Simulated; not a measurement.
# I(V) of Au(111) / 4.5 Å / 5 layers Re(0001) / 4.5 Å / Au(111), part 2 of 2

Does scattering inside the middle film matter for Au(111) / 4.5 Å / 5 layers Re(0001) / 4.5 Å / Au(111)?

unnamed code; plane-wave DFT, PBE, PAW files; density and current solved under bias between two reservoirs (Landauer), atoms on ideal sites; PAW set soft_1.

So far. Step 2 (With a voltage probe of 25 meV): The biased cycles converged, and the potential of a lead differs from one period to the next by at most 50 meV, more than the few hundredths of an eV wanted.

### 3. Coherent transport alone

The probe is taken away, which leaves coherent transport: elastic scattering and the film's resonances stay, the loss of phase and energy in the film goes, and states bound in the film are filled by rule, by the side they lie on.

The input, input.yaml:

```yaml
crystal:
  lattice:
    - [2.8837582304, 0.0, 0.0]
    - [-1.4418791152, 2.4974078859, 0.0]
    - [0.0, 0.0, 78.2638265487]
  atoms:
    - { symbol: Au, position: [0.0, 0.0, 0.089441065] }
    - { symbol: Au, position: [0.3333333333, 0.6666666667, 0.1195262121] }
    - { symbol: Au, position: [0.6666666667, 0.3333333333, 0.1496113593] }
    - { symbol: Au, position: [0.0, 0.0, 0.1796965064] }
    - { symbol: Au, position: [0.3333333333, 0.6666666667, 0.2097816535] }
    - { symbol: Au, position: [0.6666666667, 0.3333333333, 0.2398668006] }
    - { symbol: Au, position: [0.0, 0.0, 0.2699519477] }
    - { symbol: Au, position: [0.3333333333, 0.6666666667, 0.3000370948] }
    - { symbol: Au, position: [0.6666666667, 0.3333333333, 0.3301222419] }
    - { symbol: Au, position: [0.0, 0.0, 0.360207389] }
    - { symbol: Au, position: [0.3333333333, 0.6666666667, 0.3902925362] }
    - { symbol: Re, position: [0.6666666667, 0.3333333333, 0.4477903637] }
    - { symbol: Re, position: [0.3333333333, 0.6666666667, 0.4738951818] }
    - { symbol: Re, position: [0.6666666667, 0.3333333333, 0.5] }
    - { symbol: Re, position: [0.3333333333, 0.6666666667, 0.5261048182] }
    - { symbol: Re, position: [0.6666666667, 0.3333333333, 0.5522096363] }
    - { symbol: Au, position: [0.0, 0.0, 0.6097074638] }
    - { symbol: Au, position: [0.3333333333, 0.6666666667, 0.639792611] }
    - { symbol: Au, position: [0.6666666667, 0.3333333333, 0.6698777581] }
    - { symbol: Au, position: [0.0, 0.0, 0.6999629052] }
    - { symbol: Au, position: [0.3333333333, 0.6666666667, 0.7300480523] }
    - { symbol: Au, position: [0.6666666667, 0.3333333333, 0.7601331994] }
    - { symbol: Au, position: [0.0, 0.0, 0.7902183465] }
    - { symbol: Au, position: [0.3333333333, 0.6666666667, 0.8203034936] }
    - { symbol: Au, position: [0.6666666667, 0.3333333333, 0.8503886407] }
    - { symbol: Au, position: [0.0, 0.0, 0.8804737879] }
    - { symbol: Au, position: [0.3333333333, 0.6666666667, 0.910558935] }
kpoints:
  mp_grid: { grid: [8, 8, 1] }
hamiltonian:
  xc: pbe
  pseudopotentials: { kind: paw, paw: { folder: soft_1 } }
scf:
  occupations: { method: fermi_dirac, width: 0.1 }
  max_iter: 80
output:
  current_voltage:
    leads: [[4, 5], [20, 21]]
    bias: [0.5]
    kmesh: [14, 14]
    de: 0.036
    electrode_ends: [10, 16]
  write_potential: true
  write_density: true
  volumetric_format: npy
```

Command:

```console
dft run input.yaml --threads 4 --pin off --max-ram 15360MiB --backend cpu --events-out ev --progress --plain --runs-dir out
```

Numbers of over 12 decimals in the logs are rounded to 6 here.

The program printed:

```text
[...]
Crystal: 27 atoms, lattice volume = 563.650 Å³
Basis set: ecut = 420 eV, 10989 PW (Γ)
Bands: 296, of which v1, the nominal top of the filled ones, is band 247 counted from 1 (246 counted from 0)
Symmetry: 6 space group operations
[...]
k-points: 10 of 64 (time reversal used)
[...]
SCF iter   1: F=—  HF=-343689.786934 eV  |F-HF|=—  |Δ(HF+E_count)|=         —  Δρ=8.71e-2  dr2=5.06e3  ethr=3.10e-3  ⟨swp⟩=6.2  Hψ=11125  notcnv=0  defer=117
[...]
SCF iter  13: F=-343668.065086 eV  HF=-343668.065086 eV  |F-HF|=1.48e-8  |Δ(HF+E_count)|=   2.71e-8  Δρ=1.04e-6  dr2=1.96e-8  ethr=2.03e-11  ⟨swp⟩=13.3  Hψ=12480  notcnv=0
SCF 1 converged in 13 iterations: F = -343668.065086 eV  dr2 = 1.96e-8
[...]
bias +0 V, iteration  1: dr2 2.08e-1 eV, mean Fermi level 15.8101 eV
bias +0 V, iteration  2: dr2 4.16e-3 eV, mean Fermi level 15.8057 eV
bias +0 V, iteration  3: dr2 7.84e-4 eV, mean Fermi level 15.8119 eV
bias +0 V, iteration  4: dr2 1.43e-5 eV, mean Fermi level 15.8102 eV
bias +0 V, iteration  5: dr2 1.16e-6 eV, mean Fermi level 15.8107 eV
bias +0 V, iteration  6: dr2 1.50e-7 eV, mean Fermi level 15.8108 eV
bias +0 V, iteration  7: dr2 2.66e-8 eV, mean Fermi level 15.8109 eV
bias +0.5 V, iteration  1: dr2 1.50e2 eV, mean Fermi level 15.8536 eV
bias +0.5 V, iteration  2: dr2 1.92e1 eV, mean Fermi level 15.8303 eV
bias +0.5 V, iteration  3: dr2 8.70e-1 eV, mean Fermi level 15.8339 eV
bias +0.5 V, iteration  4: dr2 1.01e-2 eV, mean Fermi level 15.8266 eV
bias +0.5 V, iteration  5: dr2 1.37e-3 eV, mean Fermi level 15.8262 eV
bias +0.5 V, iteration  6: dr2 5.84e-5 eV, mean Fermi level 15.8259 eV
bias +0.5 V, iteration  7: dr2 1.54e-5 eV, mean Fermi level 15.8259 eV
bias +0.5 V, iteration  8: dr2 6.70e-6 eV, mean Fermi level 15.8259 eV
bias +0.5 V, iteration  9: dr2 2.30e-7 eV, mean Fermi level 15.8259 eV
bias +0.5 V, iteration 10: dr2 1.43e-8 eV, mean Fermi level 15.8259 eV
transmission: 125 of 1248 steps passed
transmission: 250 of 1248 steps passed
[...]
transmission: 1272 of 1272 steps passed
[...]
SCF converged after 13 iterations
Free energy (F): -343668.065086 eV
[...]
Internal energy: -343667.544554 eV  (E = F + TS)
E sigma→0 (E₀):  -343667.804820 eV
Entropy (-TS):   -0.520532 eV (-19.279 meV/atom)
Fermi energy:    15.803683 eV
[...]
--- Band table (eV; the first three rows and the last of 10) ---
  k-point 0: bands = [... 243 lower, 13.8203, 13.8203, 13.9050, 13.9343, 14.0740, 14.0740, 14.2337, 14.3568, ... 45 higher]
  k-point 1: bands = [... 243 lower, 14.0220, 14.0609, 14.2488, 14.4144, 14.5055, 14.5171, 14.5438, 14.6562, ... 45 higher]
  k-point 2: bands = [... 243 lower, 14.3883, 14.4054, 14.4572, 14.7357, 15.0347, 15.1047, 15.1577, 15.2372, ... 45 higher]
  k-point 9: bands = [... 243 lower, 17.9220, 17.9223, 18.0266, 18.0548, 18.1682, 18.1684, 18.2440, 18.2457, ... 45 higher]
--- Current–voltage curve ---
[...]
electrodes : end at 30.55 and 47.72 Å
  density    : 317 bands, filled at a thermal energy of 1.000e-1 eV; current at 300 K
[...]
At 0 V the conductance is 3.5768e-6 S, 4.9664e13 S/m².
  At 0.5 V, more electrons lie in bound states, which couple to no lead and are filled by their side, than have moved since 0 V: before a thin film that holds them the field can be low. See output.current_voltage.electrode_ends.
```

Elapsed: 2.9 min, on 4 threads of Intel Xeon 6975P-C (Granite Rapids), shared host; peak memory 4.1 GiB.

Numbers from this step:

| Quantity | Value |
| --- | --- |
| conductance at 0 V | 4.97e13 S/m² |
| conductance at 0 V per cell | 0.04616 G₀ |
| current at 0.5 V | 2.76e-6 A |
| voltage drop at 0.5 V | 0.4666 V |
| I/V at the lowest positive bias, per cell | 0.07112 G₀ |

Cell area 7.202 Å². The current through one cell, I by bias:

```csv
bias (V),"current through one cell, I (μA)"
0.000,0
0.500,2.76
```

Curves for up to five of the biases; the window between the two Fermi levels is ±V/2. Transmission per spin, zone mean against energy, zero at the mean Fermi level; read off at these points:

```csv
energy (eV),0 V,0.5 V
-0.540,-,0.0612
-0.432,-,0.0906
-0.288,0.0614,0.0338
-0.180,0.0400,0.0367
-0.108,0.0467,0.0481
-0.072,0.0382,0.0383
0.000,0.0536,0.148
0.072,0.0514,0.109
0.180,0.109,0.120
0.216,0.113,0.0868
0.288,0.138,0.0992
0.432,-,0.135
0.540,-,0.104
```

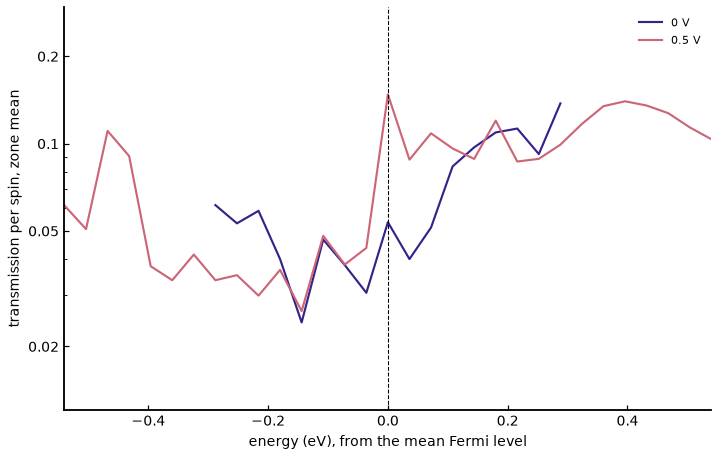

Transmission per spin, zone mean, plotted against energy.

The open channels of the leads at 0 V, zone mean by energy, zero at the Fermi level:

```csv
energy (eV),channels left,channels right
-0.288,0.781,0.781
-0.252,0.842,0.842
-0.216,0.842,0.842
-0.180,0.842,0.842
-0.144,0.811,0.811
-0.108,0.811,0.811
-0.072,0.811,0.811
-0.036,0.811,0.811
0.000,0.811,0.811
0.036,0.811,0.811
0.072,0.811,0.811
0.108,0.811,0.811
0.144,0.811,0.811
0.180,0.811,0.811
0.216,0.811,0.811
0.252,0.811,0.811
0.288,0.811,0.811
```

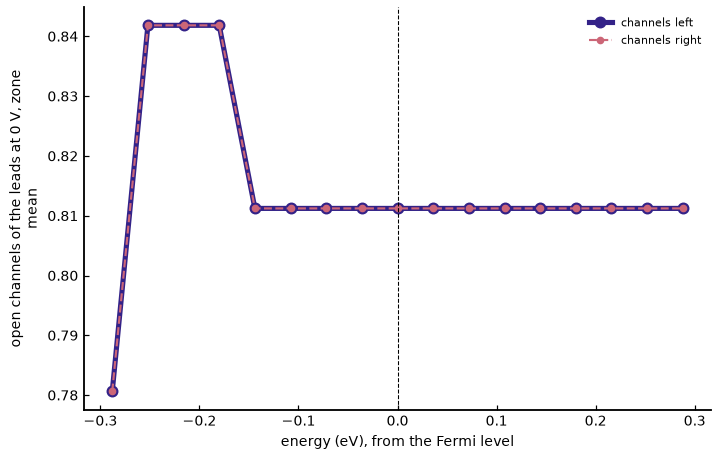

Open channels of the leads at 0 V, zone mean against energy.

The Hartree potential energy less that at 0 V, planar mean, 0.5 V oscillates, so the rows of the table below give means over windows of 10 Å about each position, cut where the curve ends. Its maxima inside the range that stand out by 2 % of the span (Å: eV): 9.4: 0.264, 28.2: 0.260, 37.6: -0.0705, 40.9: -0.0729, 44.9: -0.0719, 48.6: -0.206, 53.6: -0.212, 55.9: -0.212. Its minima: 22.2: 0.246, 34.7: -0.110, 39.2: -0.0857, 43.4: -0.125, 47.8: -0.216, 50.1: -0.228, 54.9: -0.223, 69.0: -0.233.

The Hartree potential energy less that at 0 V, planar mean, 0.5 V by z; means over each step:

```csv
z (Å),"Hartree potential energy less that at 0 V, planar mean, 0.5 V (eV)"
0,0.126
10,0.259
20,0.251
30,0.176
40,-0.0875
50,-0.201
60,-0.221
70,-0.219
```

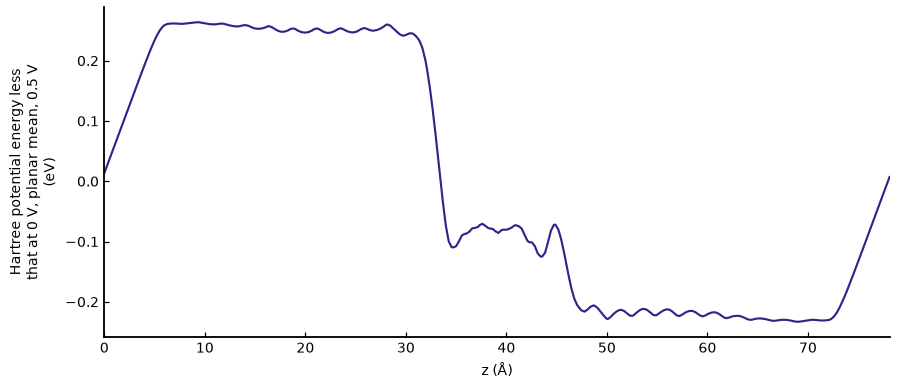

Hartree potential energy less that at 0 V, planar mean, 0.5 V against z.

The conductance at 0 V is 5.0e13 S/m², 11 % under the 5.6e13 S/m² of the last finished run.

### 4. Outcome

| Quantity | Value |
| --- | --- |
| conductance at 0 V, with the probe | 5.6e13 S/m² |
| current density at 0.5 V, with the probe | 3.41e13 A/m² |
| voltage drop at 0.5 V, with the probe | 0.467 V |

In words: With the voltage probe the junction passes 3.4e13 A/m² at 0.5 V and has a conductance of 5.6e13 S/m² at 0 V. With 0.052 G0 per surface cell the junction lies between tunnelling and contact. 93.4 % of the bias falls between the cuts in the two leads at 0.5 V, the rest at the reservoirs. The leads' potential fails to repeat by up to 50 meV, more than the few hundredths of an eV wanted. On every other k-point the current with the probe differs by up to 3.7 % (at 0.5 V), a sign, though no proof, that the mesh serves. On every other k-point the current without the probe differs by up to 1.3 % (at 0.5 V), a sign, though no proof, that the mesh serves. With the voltage probe the current at 0.5 V is 0.892 times that of coherent transport alone; a probe lets electrons enter the film and leave at another wavevector and energy, and it also changes the film's filling under bias. Spin-orbit coupling is left out, which matters for Au and Re. Re(0001) is stretched by 4.5 % in plane to fit Au(111), at its own atomic volume.

[Logs are printed without paths, hosts, clocks, repeated set-up lines and the standing remarks that a program may print on its own settings, such as how far it seeks lower states.]

[Hosts, paths, dates, database ids (printed as entryN), source tags and the programs' standing remarks are cut or masked in the printed files.]
